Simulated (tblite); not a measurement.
# Geometry relaxation, with input and output: C$_{2}$H$_{14}$B$_{4}$

- system: C$_{2}$H$_{14}$B$_{4}$ (arachno-B4H10 (Et for H, site b on B))
- method: GFN2-xTB geometry optimisation, gas phase (tblite 0.8.0)

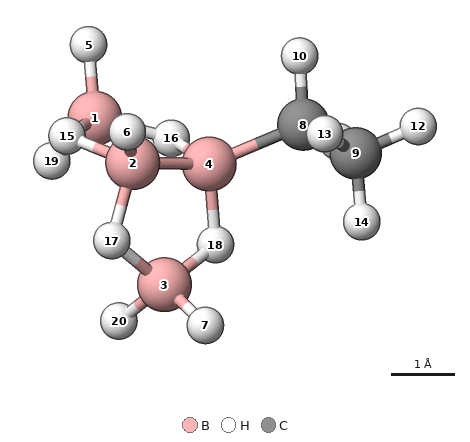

Fig. 1: The structure as given in the input (ball-and-stick view, seen at a tilt; atoms are numbered from 1 in the order of the input). Bond lengths as drawn: B–B 1.66 Å, B–C 1.62 Å, B–H 1.17 to 1.32 Å, C–C 1.54 Å and C–H 1.08 to 1.09 Å.

Input:
```
{"job": {"xc": "GFN2-xTB", "basis": "xTB", "kind": "relax"}, "charge": 0, "multiplicity": 1}
B     -0.744200     1.809600     1.163100
B     -1.235700    -0.185300     0.707900
B     -1.360600     0.073300    -1.371200
B      0.192200     0.306800     0.030600
H     -0.311000     2.015900     2.241100
H     -1.515100    -1.097000     1.408900
H     -1.353900    -0.895300    -2.034800
C      1.696600    -0.298300     0.084000
C      1.751600    -1.769400    -0.368000
H      2.075600    -0.248100     1.104400
H      2.386600     0.266200    -0.542300
H      2.761200    -2.152900    -0.326700
H      1.115700    -2.379300     0.281800
H      1.390800    -1.867300    -1.393400
H     -1.681200     0.892100     1.313800
H      0.265600     1.573000     0.382900
H     -2.059700    -0.215400    -0.283300
H     -0.132900     0.462100    -1.234500
H     -1.326200     2.696900     0.635700
H     -1.920700     1.023100    -1.803100
```

The first line tells a small driver script what to run in tblite; the rest is the geometry in Å.

Run on 1 CPU thread, shared host.

Launched with:
```bash
OMP_NUM_THREADS=1 python <driver script> task.json out
```

Output:
```
step      E/eV     max force
  0    -443.30934    0.458
  1    -443.31725    0.156
  2    -443.31928    0.085
  3    -443.32014    0.046
  4    -443.32038    0.030
  5    -443.32050    0.023
  6    -443.32059    0.021
  7    -443.32066    0.017
  8    -443.32070    0.015
  9    -443.32072    0.011
 10    -443.32074    0.011
 11    -443.32075    0.011
 12    -443.32076    0.008
 13    -443.32077    0.007
 14    -443.32078    0.007
 15    -443.32078    0.008
 16    -443.32079    0.007
 17    -443.32080    0.006
 18    -443.32080    0.005
 19    -443.32081    0.007
 20    -443.32081    0.008
 21    -443.32082    0.006
 22    -443.32082    0.005
 23    -443.32083    0.005
 24    -443.32083    0.006
 25    -443.32084    0.007
 26    -443.32084    0.006
 27    -443.32084    0.007
 28    -443.32085    0.009
 29    -443.32086    0.009
 30    -443.32087    0.008
 31    -443.32088    0.007
 32    -443.32088    0.005
 33    -443.32089    0.007
 34    -443.32090    0.006
 35    -443.32090    0.005
 36    -443.32091    0.004
 37    -443.32091    0.005
 38    -443.32091    0.004
 39    -443.32091    0.003
 40    -443.32091    0.003
 41    -443.32091    0.003
 42    -443.32092    0.002
```

Trajectory as extended XYZ (Å, eV, eV/Å), 12 frames, from step=0 to step=42:
```
20
Properties=species:S:1:pos:R:3:forces:R:3 step=0 energy=-443.30934
B    -0.7442    1.8096    1.1631   -0.1730   0.1430   0.1130
B    -1.2357   -0.1853    0.7079    0.0360  -0.0840   0.2010
B    -1.3606    0.0733   -1.3712   -0.1550   0.1350  -0.0470
B     0.1922    0.3068    0.0306    0.0580  -0.1640   0.1500
H    -0.3110    2.0159    2.2411   -0.0070  -0.0240  -0.0860
H    -1.5151   -1.0970    1.4089    0.0550   0.1310  -0.1010
H    -1.3539   -0.8953   -2.0348    0.0090  -0.0440   0.0030
C     1.6966   -0.2983    0.0840   -0.3090  -0.2480  -0.1460
C     1.7516   -1.7694   -0.3680   -0.4190   0.1540   0.1040
H     2.0756   -0.2481    1.1044    0.0670   0.0400   0.0610
H     2.3866    0.2662   -0.5423    0.1500   0.0940  -0.0300
H     2.7612   -2.1529   -0.3267    0.2250  -0.0820   0.0320
H     1.1157   -2.3793    0.2818    0.1460   0.1100  -0.1820
H     1.3908   -1.8673   -1.3934    0.0170   0.0000   0.1220
H    -1.6812    0.8921    1.3138    0.0330  -0.0830  -0.0490
H     0.2656    1.5730    0.3829    0.0880   0.0110  -0.1040
H    -2.0597   -0.2154   -0.2833   -0.0670  -0.0140  -0.0500
H    -0.1329    0.4621   -1.2345    0.1200   0.0690  -0.0420
H    -1.3262    2.6969    0.6357    0.0800  -0.0720   0.0300
H    -1.9207    1.0231   -1.8031    0.0460  -0.0720   0.0210
20
Properties=species:S:1:pos:R:3:forces:R:3 step=3 energy=-443.32014
B    -0.7512    1.8140    1.1677   -0.0060  -0.0230  -0.0030
B    -1.2330   -0.1866    0.7150    0.0080   0.0160   0.0040
B    -1.3662    0.0764   -1.3730    0.0000  -0.0100   0.0060
B     0.1923    0.3002    0.0377    0.0000   0.0010   0.0160
H    -0.3109    2.0151    2.2384    0.0090   0.0030   0.0160
H    -1.5132   -1.0933    1.4063   -0.0010  -0.0220   0.0260
H    -1.3536   -0.8963   -2.0337   -0.0020  -0.0010   0.0160
C     1.6895   -0.3029    0.0807    0.0320   0.0190   0.0110
C     1.7459   -1.7663   -0.3665    0.0320  -0.0070  -0.0070
H     2.0769   -0.2467    1.1029    0.0000   0.0060  -0.0320
H     2.3899    0.2675   -0.5409   -0.0150  -0.0110   0.0290
H     2.7636   -2.1533   -0.3250   -0.0090   0.0180   0.0180
H     1.1185   -2.3774    0.2763   -0.0170  -0.0220  -0.0100
H     1.3900   -1.8676   -1.3892   -0.0230  -0.0060  -0.0040
H    -1.6795    0.8879    1.3115    0.0070  -0.0280  -0.0080
H     0.2694    1.5731    0.3779    0.0040  -0.0100  -0.0280
H    -2.0626   -0.2161   -0.2857   -0.0050  -0.0050  -0.0150
H    -0.1276    0.4655   -1.2360    0.0130   0.0170   0.0080
H    -1.3235    2.6954    0.6361   -0.0070   0.0290  -0.0170
H    -1.9200    1.0222   -1.8034   -0.0200   0.0320  -0.0260
20
Properties=species:S:1:pos:R:3:forces:R:3 step=7 energy=-443.32066
B    -0.7520    1.8131    1.1675    0.0040   0.0090  -0.0030
B    -1.2325   -0.1869    0.7164    0.0020  -0.0150  -0.0010
B    -1.3671    0.0776   -1.3730   -0.0040   0.0130  -0.0070
B     0.1929    0.3004    0.0392   -0.0060   0.0010  -0.0020
H    -0.3103    2.0151    2.2389   -0.0040  -0.0050  -0.0160
H    -1.5128   -1.0947    1.4087    0.0050   0.0020   0.0020
H    -1.3538   -0.8966   -2.0317    0.0010   0.0060   0.0080
C     1.6901   -0.3029    0.0811   -0.0070  -0.0030   0.0020
C     1.7464   -1.7666   -0.3667   -0.0090   0.0000   0.0020
H     2.0782   -0.2459    1.1015    0.0080  -0.0030   0.0120
H     2.3899    0.2676   -0.5389    0.0050   0.0040  -0.0050
H     2.7640   -2.1517   -0.3228   -0.0020   0.0020   0.0010
H     1.1175   -2.3793    0.2741    0.0000  -0.0040  -0.0050
H     1.3879   -1.8681   -1.3890    0.0050   0.0010   0.0020
H    -1.6791    0.8847    1.3108   -0.0040   0.0020   0.0040
H     0.2697    1.5721    0.3743   -0.0040   0.0050  -0.0040
H    -2.0629   -0.2166   -0.2874    0.0060   0.0000   0.0030
H    -0.1265    0.4676   -1.2348   -0.0100   0.0040   0.0060
H    -1.3233    2.6973    0.6349    0.0090  -0.0130   0.0050
H    -1.9214    1.0244   -1.8062    0.0040  -0.0060  -0.0050
20
Properties=species:S:1:pos:R:3:forces:R:3 step=11 energy=-443.32075
B    -0.7515    1.8129    1.1666   -0.0020  -0.0100  -0.0030
B    -1.2322   -0.1882    0.7166    0.0000   0.0070   0.0040
B    -1.3675    0.0791   -1.3734    0.0000  -0.0020   0.0040
B     0.1926    0.3005    0.0394    0.0040   0.0000   0.0040
H    -0.3103    2.0145    2.2374    0.0050  -0.0010   0.0020
H    -1.5119   -1.0952    1.4099    0.0030  -0.0020   0.0000
H    -1.3536   -0.8958   -2.0302    0.0020  -0.0010  -0.0030
C     1.6899   -0.3028    0.0817    0.0000   0.0000   0.0010
C     1.7457   -1.7665   -0.3665    0.0000   0.0010   0.0010
H     2.0793   -0.2462    1.1023   -0.0030  -0.0020  -0.0020
H     2.3900    0.2677   -0.5387   -0.0030  -0.0040   0.0020
H     2.7637   -2.1510   -0.3220   -0.0010  -0.0020   0.0010
H     1.1169   -2.3804    0.2731   -0.0020   0.0010   0.0010
H     1.3882   -1.8680   -1.3890    0.0040   0.0040  -0.0010
H    -1.6794    0.8842    1.3110    0.0010   0.0000  -0.0010
H     0.2691    1.5726    0.3728    0.0000   0.0010  -0.0010
H    -2.0621   -0.2167   -0.2874    0.0010   0.0020   0.0020
H    -0.1278    0.4688   -1.2337   -0.0030   0.0020  -0.0010
H    -1.3226    2.6965    0.6349   -0.0040   0.0020  -0.0050
H    -1.9217    1.0247   -1.8079   -0.0030   0.0030  -0.0030
20
Properties=species:S:1:pos:R:3:forces:R:3 step=15 energy=-443.32078
B    -0.7516    1.8117    1.1659    0.0020   0.0070   0.0020
B    -1.2320   -0.1877    0.7175    0.0010  -0.0010   0.0000
B    -1.3679    0.0795   -1.3734   -0.0010   0.0000  -0.0040
B     0.1928    0.3008    0.0402   -0.0030   0.0040  -0.0020
H    -0.3094    2.0138    2.2366    0.0010  -0.0020  -0.0030
H    -1.5108   -1.0955    1.4101    0.0010   0.0020   0.0000
H    -1.3531   -0.8956   -2.0301    0.0000   0.0010   0.0000
C     1.6897   -0.3030    0.0821    0.0000   0.0000   0.0000
C     1.7455   -1.7665   -0.3663    0.0010  -0.0020  -0.0010
H     2.0791   -0.2467    1.1025   -0.0010   0.0000   0.0020
H     2.3896    0.2672   -0.5385    0.0020   0.0010   0.0000
H     2.7633   -2.1511   -0.3215    0.0010  -0.0020   0.0030
H     1.1162   -2.3805    0.2728   -0.0030   0.0010  -0.0020
H     1.3893   -1.8672   -1.3893    0.0000   0.0010  -0.0020
H    -1.6795    0.8840    1.3112   -0.0040  -0.0010   0.0030
H     0.2690    1.5731    0.3720    0.0040  -0.0010  -0.0020
H    -2.0615   -0.2163   -0.2869    0.0000   0.0020   0.0000
H    -0.1290    0.4698   -1.2333    0.0010   0.0000   0.0020
H    -1.3228    2.6959    0.6343    0.0000  -0.0060   0.0010
H    -1.9222    1.0249   -1.8091   -0.0010  -0.0040   0.0030
20
Properties=species:S:1:pos:R:3:forces:R:3 step=19 energy=-443.32081
B    -0.7513    1.8114    1.1656    0.0010  -0.0070  -0.0020
B    -1.2318   -0.1870    0.7182   -0.0010   0.0010  -0.0020
B    -1.3683    0.0795   -1.3738    0.0020  -0.0010   0.0030
B     0.1927    0.3018    0.0404    0.0020  -0.0030  -0.0010
H    -0.3083    2.0131    2.2357    0.0010   0.0030   0.0030
H    -1.5097   -1.0954    1.4103    0.0010   0.0010   0.0000
H    -1.3525   -0.8956   -2.0304   -0.0010  -0.0020   0.0000
C     1.6895   -0.3031    0.0824    0.0000   0.0020   0.0000
C     1.7455   -1.7665   -0.3664   -0.0020   0.0030   0.0010
H     2.0786   -0.2470    1.1030   -0.0010   0.0000  -0.0010
H     2.3896    0.2670   -0.5381    0.0020   0.0010   0.0030
H     2.7632   -2.1517   -0.3203   -0.0030   0.0000   0.0020
H     1.1151   -2.3802    0.2719   -0.0020   0.0000  -0.0040
H     1.3903   -1.8662   -1.3899    0.0020  -0.0020   0.0010
H    -1.6805    0.8836    1.3122    0.0000   0.0000   0.0020
H     0.2700    1.5733    0.3710    0.0020   0.0030   0.0000
H    -2.0612   -0.2155   -0.2867    0.0000  -0.0010  -0.0010
H    -0.1296    0.4704   -1.2327    0.0010  -0.0010  -0.0020
H    -1.3234    2.6944    0.6337   -0.0010   0.0020   0.0000
H    -1.9231    1.0244   -1.8094   -0.0020   0.0000   0.0000
20
Properties=species:S:1:pos:R:3:forces:R:3 step=22 energy=-443.32082
B    -0.7509    1.8105    1.1653    0.0000  -0.0010   0.0000
B    -1.2317   -0.1865    0.7183   -0.0010   0.0020   0.0020
B    -1.3684    0.0794   -1.3737    0.0000   0.0010   0.0010
B     0.1928    0.3022    0.0402    0.0010   0.0040   0.0000
H    -0.3075    2.0131    2.2353   -0.0010   0.0010  -0.0020
H    -1.5088   -1.0952    1.4105    0.0000   0.0000  -0.0010
H    -1.3523   -0.8957   -2.0304   -0.0010  -0.0010   0.0020
C     1.6895   -0.3028    0.0826    0.0000  -0.0020  -0.0010
C     1.7453   -1.7662   -0.3664   -0.0020  -0.0020  -0.0010
H     2.0780   -0.2471    1.1033   -0.0010   0.0010   0.0010
H     2.3900    0.2672   -0.5374    0.0020   0.0020   0.0020
H     2.7625   -2.1521   -0.3192    0.0000   0.0010   0.0010
H     1.1139   -2.3801    0.2706   -0.0040   0.0010   0.0000
H     1.3911   -1.8660   -1.3902    0.0020   0.0010  -0.0030
H    -1.6813    0.8832    1.3133    0.0050  -0.0010  -0.0020
H     0.2710    1.5739    0.3703   -0.0030   0.0000   0.0010
H    -2.0610   -0.2153   -0.2867   -0.0010  -0.0030   0.0010
H    -0.1298    0.4707   -1.2327    0.0000  -0.0010  -0.0040
H    -1.3237    2.6935    0.6334    0.0020  -0.0010   0.0020
H    -1.9240    1.0239   -1.8094    0.0010  -0.0010   0.0010
20
Properties=species:S:1:pos:R:3:forces:R:3 step=26 energy=-443.32084
B    -0.7504    1.8093    1.1649    0.0000   0.0040   0.0010
B    -1.2316   -0.1857    0.7185    0.0040  -0.0040  -0.0030
B    -1.3685    0.0792   -1.3735    0.0000  -0.0010   0.0000
B     0.1929    0.3034    0.0399   -0.0010  -0.0020  -0.0020
H    -0.3070    2.0132    2.2345    0.0010  -0.0020   0.0020
H    -1.5075   -1.0949    1.4104    0.0020  -0.0010   0.0000
H    -1.3523   -0.8961   -2.0300   -0.0010  -0.0010   0.0020
C     1.6893   -0.3027    0.0827   -0.0010   0.0020   0.0010
C     1.7447   -1.7660   -0.3666    0.0010   0.0020   0.0000
H     2.0771   -0.2471    1.1038   -0.0020  -0.0020   0.0000
H     2.3909    0.2676   -0.5362   -0.0010  -0.0030   0.0000
H     2.7617   -2.1523   -0.3175   -0.0010  -0.0010   0.0010
H     1.1115   -2.3796    0.2691   -0.0020   0.0030  -0.0010
H     1.3926   -1.8654   -1.3912    0.0010   0.0020  -0.0010
H    -1.6811    0.8825    1.3142    0.0000   0.0010  -0.0010
H     0.2717    1.5746    0.3695    0.0000  -0.0010  -0.0020
H    -2.0610   -0.2157   -0.2864    0.0000  -0.0010   0.0030
H    -0.1298    0.4708   -1.2336    0.0010   0.0000   0.0010
H    -1.3236    2.6922    0.6336   -0.0010   0.0020  -0.0010
H    -1.9248    1.0233   -1.8092    0.0010   0.0010   0.0000
20
Properties=species:S:1:pos:R:3:forces:R:3 step=30 energy=-443.32087
B    -0.7498    1.8091    1.1648   -0.0020  -0.0040  -0.0030
B    -1.2302   -0.1857    0.7179   -0.0070   0.0010   0.0020
B    -1.3686    0.0787   -1.3729    0.0010   0.0000   0.0050
B     0.1929    0.3048    0.0384    0.0040  -0.0040  -0.0010
H    -0.3059    2.0129    2.2340    0.0020   0.0000   0.0020
H    -1.5046   -1.0951    1.4101    0.0040  -0.0050   0.0020
H    -1.3528   -0.8970   -2.0284    0.0000  -0.0020  -0.0020
C     1.6887   -0.3021    0.0832    0.0030  -0.0040  -0.0020
C     1.7437   -1.7651   -0.3670   -0.0020   0.0000   0.0010
H     2.0749   -0.2480    1.1049   -0.0020   0.0000   0.0020
H     2.3918    0.2676   -0.5341    0.0030   0.0030  -0.0030
H     2.7600   -2.1531   -0.3142   -0.0020  -0.0010   0.0010
H     1.1070   -2.3777    0.2662    0.0000   0.0000  -0.0040
H     1.3956   -1.8635   -1.3932    0.0010   0.0020   0.0020
H    -1.6804    0.8817    1.3148    0.0020   0.0020  -0.0020
H     0.2722    1.5753    0.3678   -0.0020   0.0010   0.0010
H    -2.0611   -0.2167   -0.2849    0.0000   0.0030  -0.0030
H    -0.1295    0.4712   -1.2349    0.0000   0.0000   0.0010
H    -1.3237    2.6911    0.6333   -0.0030   0.0070  -0.0010
H    -1.9253    1.0225   -1.8088    0.0000   0.0000   0.0010
20
Properties=species:S:1:pos:R:3:forces:R:3 step=34 energy=-443.32090
B    -0.7494    1.8088    1.1641    0.0010   0.0050   0.0000
B    -1.2298   -0.1858    0.7177    0.0040  -0.0010   0.0000
B    -1.3687    0.0779   -1.3717    0.0000  -0.0020  -0.0030
B     0.1932    0.3055    0.0368   -0.0040   0.0010   0.0030
H    -0.3045    2.0125    2.2335   -0.0010   0.0000  -0.0060
H    -1.5009   -1.0963    1.4101    0.0010   0.0010  -0.0010
H    -1.3534   -0.8982   -2.0270    0.0010   0.0020   0.0000
C     1.6887   -0.3018    0.0834   -0.0010   0.0030   0.0010
C     1.7428   -1.7644   -0.3674    0.0030  -0.0010  -0.0010
H     2.0723   -0.2488    1.1062    0.0020   0.0020  -0.0020
H     2.3933    0.2680   -0.5324    0.0000  -0.0010   0.0030
H     2.7579   -2.1542   -0.3105    0.0010  -0.0030   0.0000
H     1.1022   -2.3760    0.2626   -0.0020  -0.0030  -0.0010
H     1.3987   -1.8611   -1.3950    0.0000   0.0000  -0.0030
H    -1.6794    0.8813    1.3149   -0.0020   0.0000  -0.0010
H     0.2722    1.5763    0.3661   -0.0030  -0.0010   0.0010
H    -2.0614   -0.2171   -0.2839   -0.0030   0.0010   0.0000
H    -0.1290    0.4716   -1.2358    0.0000  -0.0010   0.0010
H    -1.3242    2.6911    0.6331    0.0010   0.0000   0.0050
H    -1.9258    1.0214   -1.8080    0.0000  -0.0020   0.0020
20
Properties=species:S:1:pos:R:3:forces:R:3 step=38 energy=-443.32091
B    -0.7492    1.8092    1.1637   -0.0020  -0.0020   0.0000
B    -1.2292   -0.1858    0.7177   -0.0020   0.0010  -0.0010
B    -1.3686    0.0774   -1.3713    0.0000   0.0000   0.0010
B     0.1931    0.3058    0.0363    0.0030   0.0000  -0.0010
H    -0.3039    2.0124    2.2325    0.0010   0.0020   0.0020
H    -1.4988   -1.0967    1.4100   -0.0010   0.0010   0.0010
H    -1.3534   -0.8987   -2.0264    0.0010  -0.0010  -0.0010
C     1.6886   -0.3015    0.0836    0.0000  -0.0030   0.0000
C     1.7425   -1.7642   -0.3678   -0.0010   0.0000   0.0000
H     2.0714   -0.2489    1.1067    0.0020   0.0000   0.0010
H     2.3942    0.2682   -0.5311   -0.0010   0.0000   0.0000
H     2.7571   -2.1554   -0.3087   -0.0010   0.0000  -0.0010
H     1.0998   -2.3756    0.2605    0.0010   0.0000  -0.0020
H     1.4003   -1.8599   -1.3961    0.0020   0.0000   0.0000
H    -1.6792    0.8812    1.3148    0.0000   0.0000   0.0000
H     0.2716    1.5766    0.3655    0.0000   0.0010  -0.0010
H    -2.0619   -0.2171   -0.2833    0.0010  -0.0010   0.0020
H    -0.1288    0.4715   -1.2361    0.0000  -0.0010   0.0000
H    -1.3246    2.6915    0.6338   -0.0020   0.0030   0.0000
H    -1.9260    1.0206   -1.8073    0.0000   0.0010  -0.0010
20
Properties=species:S:1:pos:R:3:forces:R:3 step=42 energy=-443.32092
B    -0.7495    1.8093    1.1636    0.0000   0.0020   0.0010
B    -1.2292   -0.1856    0.7176    0.0010   0.0000   0.0010
B    -1.3686    0.0771   -1.3709    0.0000   0.0000  -0.0010
B     0.1932    0.3060    0.0361   -0.0020   0.0000   0.0010
H    -0.3034    2.0127    2.2323   -0.0010   0.0000  -0.0010
H    -1.4982   -1.0966    1.4101   -0.0010   0.0010   0.0010
H    -1.3530   -0.8990   -2.0263    0.0000   0.0010   0.0010
C     1.6886   -0.3017    0.0839    0.0000   0.0020   0.0000
C     1.7423   -1.7641   -0.3680    0.0010   0.0000   0.0000
H     2.0714   -0.2490    1.1070    0.0000  -0.0020   0.0000
H     2.3943    0.2681   -0.5305    0.0000   0.0000  -0.0010
H     2.7566   -2.1560   -0.3081    0.0010   0.0000   0.0000
H     1.0987   -2.3756    0.2591   -0.0010  -0.0010   0.0000
H     1.4015   -1.8594   -1.3968    0.0000   0.0010  -0.0010
H    -1.6793    0.8811    1.3147    0.0000   0.0010   0.0010
H     0.2712    1.5769    0.3649    0.0000   0.0010  -0.0010
H    -2.0620   -0.2173   -0.2828    0.0000  -0.0010  -0.0010
H    -0.1287    0.4713   -1.2362    0.0010   0.0000   0.0000
H    -1.3250    2.6921    0.6342    0.0000  -0.0010   0.0010
H    -1.9262    1.0203   -1.8071    0.0000  -0.0010   0.0000
```

Key numbers:

```json
{"quantity": "outcome", "value": "converged"}
{"quantity": "total energy", "value": "−443.3209 eV"}
{"quantity": "peak memory", "value": "0.17 GiB"}
```

Cost: the GFN2-xTB geometry optimisation behind this (20 atoms in its input) took 0.25 s (wall time) on one thread of Arm Neoverse V1. The machine was shared with other jobs, which can slow a run.
